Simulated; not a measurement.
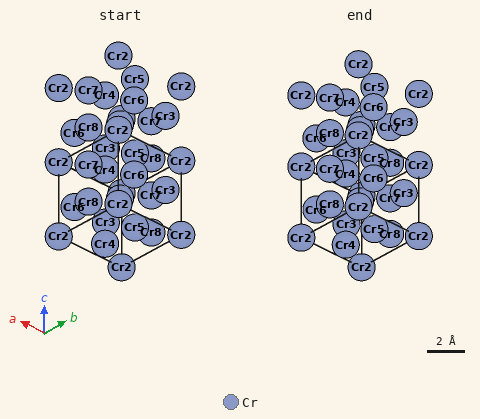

The structure of crystalline Cr (built on the beta-tungsten (A15)_223 type) (coarse preliminary run) before (left) and after (right) a relaxation, at one scale.

The picture is a spheres-only view of the cell of the calculation, repeated 1 × 1 × 2 with one cell outlined, seen from a free direction.

Case: beta-tungsten (A15) type (Pm-3n, No. 223).

Method: DFT PBE, scalar-relativistic, plane waves, PAW. (plane-wave cutoff 420 eV; k-point mesh 4 × 4 × 4; occupations gaussian; smearing width 0.1 eV; no spin polarisation; cell and atoms relaxed; force threshold 0.04 eV/Å; at most 70 steps)

### What changed between the two?

No atom moves by more than 0.005 Å relative to the cell. Cell: a = b = c 4.734 → 4.541 Å (−4.1 %). Volume −11.8 %. Near-neighbour distances that change, for instance: Cr–Cr 2.646 → 2.538 Å, Cr–Cr 2.367 → 2.270 Å. The space group stays Pm-3n (No. 223). The energy falls by 131 meV per atom in 3 accepted moves (4 points after the start). All forces vanish by symmetry, so only the cell relaxes. The pressure goes from −24.16 to 0.01 GPa. At 1 point the geometry stayed and the basis and grid were re-selected for the new cell (energy shift of 0.8 meV per atom at most each time). The run took of the order of 14 core-seconds on a shared host.
